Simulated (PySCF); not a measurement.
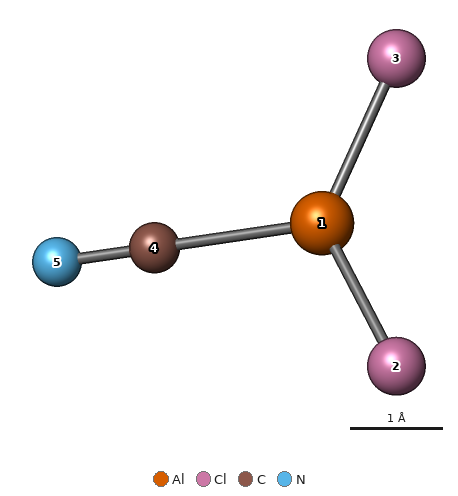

Figure 1. The input geometry (ball-and-stick view, seen at a tilt; atoms are numbered from 1 in the order of the input). Sticks mark near contacts.

**Energy and gradient calculation, with input and output: CAlCl2N**

System: CAlCl2N (AlCl2(CN)), SMILES N#[C][Al]([Cl])[Cl].
Method: HF/3-21G, RHF (PySCF 2.14.0).

The geometry comes from this level: GFN2-xTB. Figures and captions count atoms from 1; the log counts them from 0 in places.

Input file (input.py):
```python
import pyscf.grad
from pyscf import gto

mol = gto.M(
    atom=[
    ('Al', (0.333570, 0.579810, 0.007900)),
    ('Cl', (2.345090, 0.433060, 0.055720)),
    ('Cl', (-0.803880, 2.246160, -0.020940)),
    ('C', (-0.650450, -1.131930, -0.014350)),
    ('N', (-1.224330, -2.127090, -0.028330)),
],
    basis='3-21g',
    spin=0,
    verbose=4,
    max_memory=1860,
)

mf = mol.RHF()
mf.conv_tol = 1e-10
mf.kernel()
if not mf.converged:
    mf = mf.newton().run(mf.mo_coeff, mf.mo_occ)

energy = mf.e_tot
print('Final energy', energy)
grad = mf.Gradients().kernel()
dip = mf.dip_moment()
pop, q = mf.mulliken_pop()
```

Machine: 1 thread of Arm Neoverse V2, 24 GiB of memory available, shared host.

Launch command:
```bash
OMP_NUM_THREADS=1 python input.py
```

The program's output:
```
PySCF version 2.14.0

[INPUT] num. atoms = 5
[INPUT] num. electrons = 60
[INPUT] charge = 0
[INPUT] spin (= nelec alpha-beta = 2S) = 0
[INPUT] symmetry False subgroup None
[INPUT] Mole.unit = angstrom
[INPUT] Symbol           X                Y                Z      unit          X                Y                Z       unit  Magmom
[INPUT]  1 Al     0.333570000000   0.579810000000   0.007900000000 AA    0.630355943371   1.095682104284   0.014928836384 Bohr   0.0
[INPUT]  2 Cl     2.345090000000   0.433060000000   0.055720000000 AA    4.431577837456   0.818364795504   0.105295539661 Bohr   0.0
[INPUT]  3 Cl    -0.803880000000   2.246160000000  -0.020940000000 AA   -1.519113037015   4.244627231953  -0.039570865048 Bohr   0.0
[INPUT]  4 C     -0.650450000000  -1.131930000000  -0.014350000000 AA   -1.229172357723  -2.139037692179  -0.027117569888 Bohr   0.0
[INPUT]  5 N     -1.224330000000  -2.127090000000  -0.028330000000 AA   -2.313648386089  -4.019617542301  -0.053535941109 Bohr   0.0

nuclear repulsion = 274.26937006928
number of shells = 31
number of NR pGTOs = 111
number of NR cGTOs = 57
basis = 3-21g
ecp = {}

******** <class 'pyscf.scf.hf.RHF'> ********
method = RHF
initial guess = minao
damping factor = 0
level_shift factor = 0
DIIS = <class 'pyscf.scf.diis.CDIIS'>
diis_start_cycle = 1
diis_space = 8
diis_damp = 0
SCF conv_tol = 1e-10
SCF conv_tol_grad = None
SCF max_cycles = 50
direct_scf = True
direct_scf_tol = 1e-13
Set gradient conv threshold to 1e-05
Initial guess from minao.
init E= -1246.88368005246
  HOMO = -0.374146301849896  LUMO = -0.000786161933897578  gap/eV = 10.15965
cycle= 1 E= -1247.03523479337  delta_E= -0.152  |g|= 0.495  |ddm|= 2.36
  HOMO = -0.484666969542948  LUMO = -0.0281216711594916  gap/eV = 12.42323
cycle= 2 E= -1247.08507498332  delta_E= -0.0498  |g|= 0.434  |ddm|= 0.987
  HOMO = -0.495279369559556  LUMO = 0.00411431634796688  gap/eV = 13.58919
cycle= 3 E= -1247.12482091985  delta_E= -0.0397  |g|= 0.0533  |ddm|= 0.322
  HOMO = -0.488583657929498  LUMO = 0.0159105376218704  gap/eV = 13.72799
cycle= 4 E= -1247.12606475459  delta_E= -0.00124  |g|= 0.0214  |ddm|= 0.0919
  HOMO = -0.489992558218052  LUMO = 0.0160550618025272  gap/eV = 13.77026
cycle= 5 E= -1247.126230469  delta_E= -0.000166  |g|= 0.00436  |ddm|= 0.0377
  HOMO = -0.490363096681025  LUMO = 0.0153132588447988  gap/eV = 13.76015
cycle= 6 E= -1247.12624082365  delta_E= -1.04e-05  |g|= 0.00156  |ddm|= 0.0108
  HOMO = -0.490310532160144  LUMO = 0.0154490286612483  gap/eV = 13.76242
cycle= 7 E= -1247.12624217558  delta_E= -1.35e-06  |g|= 0.000414  |ddm|= 0.00355
  HOMO = -0.490363003367037  LUMO = 0.0154824543373699  gap/eV = 13.76476
cycle= 8 E= -1247.12624242233  delta_E= -2.47e-07  |g|= 0.000213  |ddm|= 0.000986
  HOMO = -0.490365199674607  LUMO = 0.0154875845810167  gap/eV = 13.76496
cycle= 9 E= -1247.12624251017  delta_E= -8.78e-08  |g|= 6.74e-05  |ddm|= 0.000707
  HOMO = -0.490382352666515  LUMO = 0.0154910076552746  gap/eV = 13.76552
cycle= 10 E= -1247.12624251727  delta_E= -7.09e-09  |g|= 1.14e-05  |ddm|= 0.000247
  HOMO = -0.490382137363829  LUMO = 0.0154898931638021  gap/eV = 13.76548
cycle= 11 E= -1247.12624251736  delta_E= -9.57e-11  |g|= 2e-06  |ddm|= 3.47e-05
  HOMO = -0.490382180908575  LUMO = 0.0154902890081181  gap/eV = 13.76549
```

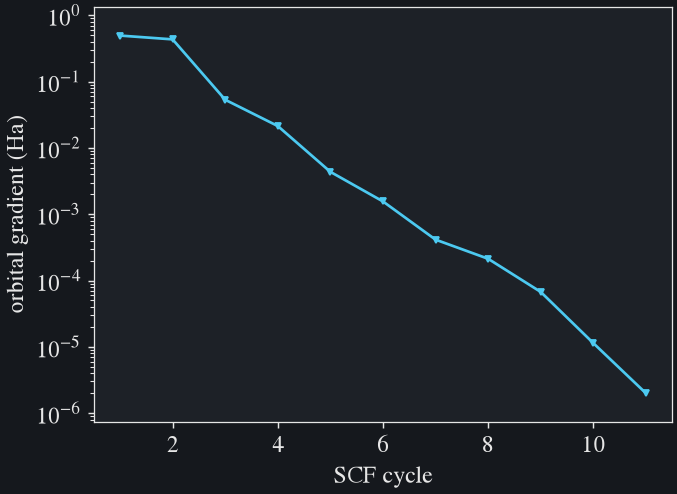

Figure 2. Convergence of the self-consistent field: orbital gradient against the SCF cycle. The residual falls at every step.

```
Extra cycle  E= -1247.12624251736  delta_E= 2.96e-12  |g|= 1.57e-06  |ddm|= 3.16e-06
converged SCF energy = -1247.12624251736
Final energy -1247.1262425173586

******** <class 'pyscf.grad.rhf.Gradients'> for <class 'pyscf.scf.hf.RHF'> ********
unit = Eh/Bohr
--------------- RHF gradients ---------------
         x                y                z
0 Al     0.0377201353     0.0653547494     0.0008283452
1 Cl    -0.0602934644     0.0010617689    -0.0014358393
2 Cl     0.0311178080    -0.0514378758     0.0007893792
3 C    -0.0029636331    -0.0053983608    -0.0000170742
4 N    -0.0055808459    -0.0095802817    -0.0001648109
----------------------------------------------
Dipole moment(X, Y, Z, Debye):  0.94136,  1.63696,  0.02401
 ** Mulliken pop  **
pop of  0 Al 1s           1.99872
pop of  0 Al 2s           1.98003
pop of  0 Al 3s           0.62310
pop of  0 Al 4s          -0.02064
pop of  0 Al 2px          1.96072
pop of  0 Al 2py          1.96062
pop of  0 Al 2pz          1.95747
pop of  0 Al 3px          0.47216
pop of  0 Al 3py          0.44917
pop of  0 Al 3pz          0.17710
pop of  0 Al 4px         -0.01892
pop of  0 Al 4py          0.01227
pop of  0 Al 4pz          0.06834
pop of  1 Cl 1s           1.99858
pop of  1 Cl 2s           1.95850
pop of  1 Cl 3s           1.11121
pop of  1 Cl 4s           0.93690
pop of  1 Cl 2px          1.96619
pop of  1 Cl 2py          1.97021
pop of  1 Cl 2pz          1.96974
pop of  1 Cl 3px          0.94466
pop of  1 Cl 3py          1.06529
pop of  1 Cl 3pz          1.03439
pop of  1 Cl 4px          0.67809
pop of  1 Cl 4py          0.88254
pop of  1 Cl 4pz          0.90810
pop of  2 Cl 1s           1.99858
pop of  2 Cl 2s           1.95850
pop of  2 Cl 3s           1.11122
pop of  2 Cl 4s           0.93693
pop of  2 Cl 2px          1.96865
pop of  2 Cl 2py          1.96774
pop of  2 Cl 2pz          1.96974
pop of  2 Cl 3px          1.01726
pop of  2 Cl 3py          0.99249
pop of  2 Cl 3pz          1.03446
pop of  2 Cl 4px          0.81759
pop of  2 Cl 4py          0.74311
pop of  2 Cl 4pz          0.90819
pop of  3 C 1s            1.98807
pop of  3 C 2s            0.40745
pop of  3 C 3s            0.81069
pop of  3 C 2px           0.49176
pop of  3 C 2py           0.63002
pop of  3 C 2pz           0.43021
pop of  3 C 3px           0.46421
pop of  3 C 3py           0.33836
pop of  3 C 3pz           0.56275
pop of  4 N 1s            1.99159
pop of  4 N 2s            0.42975
pop of  4 N 3s            1.52138
pop of  4 N 2px           0.52806
pop of  4 N 2py           0.68894
pop of  4 N 2pz           0.42930
pop of  4 N 3px           0.60592
pop of  4 N 3py           0.66237
pop of  4 N 3pz           0.55014
 ** Mulliken atomic charges  **
charge of    0Al =      1.37985
charge of    1Cl =     -0.42439
charge of    2Cl =     -0.42447
charge of    3C =     -0.12353
charge of    4N =     -0.40746
```

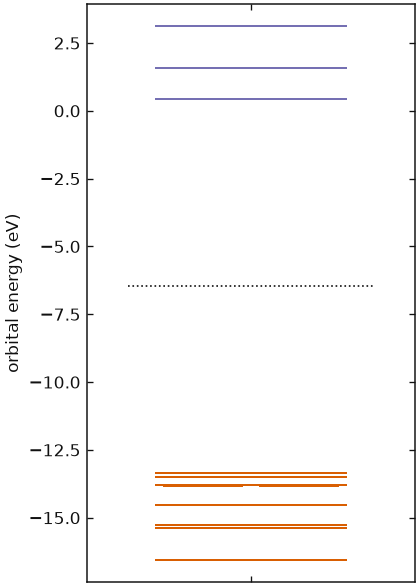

Figure 3. Orbital energies near the frontier; the dotted line parts filled from empty levels, and levels within 0.02 eV of each other stand side by side. Highest filled −13.34 eV, lowest empty 0.42 eV, 13.76 eV apart.

Summary:

| quantity | value |
| --- | --- |
| outcome | converged |
| total energy | −1247.126243 hartree |
| basis functions | 57 |
| largest force | 3.880 eV/Å |
| HOMO | −13.34 eV |
| LUMO | 0.42 eV |
| dipole moment | 1.89 D |
| wall time | 1.4 s |
| peak memory | 0.13 GiB |
